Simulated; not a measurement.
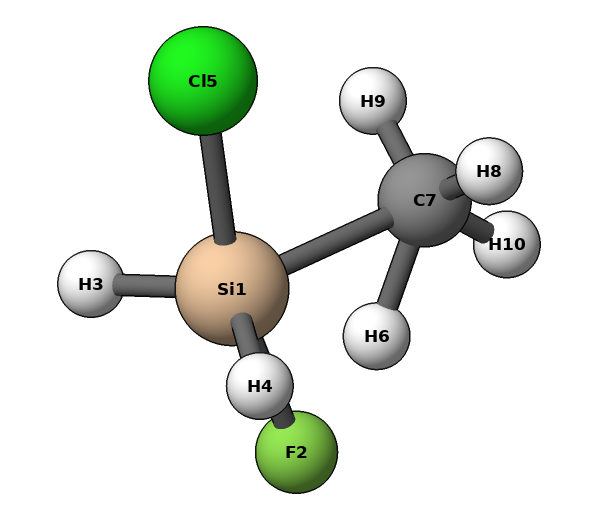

The questions are on Mulliken charges. Computed geometry: PBE0-D4/def2-TZVP saddle-point search. Properties computed with RKS PBE0-D4/def2-TZVP.

Give the Mulliken charges atom by atom.

```csv
atom,value (e)
Si1,0.37
F2,−0.37
H3,0.00
H4,0.00
Cl5,−0.31
H6,0.33
C7,−0.56
H8,0.18
H9,0.18
H10,0.18
```

Mulliken values depend strongly on the basis set and can even reverse the polarity of a bond.

The PBE0-D4/def2-TZVP vibrational analysis behind this (10 atoms in its input) took 1.9 min of wall time on 3 threads of Intel Xeon at 2.3 GHz. The host was shared with other jobs. The program was a development build.
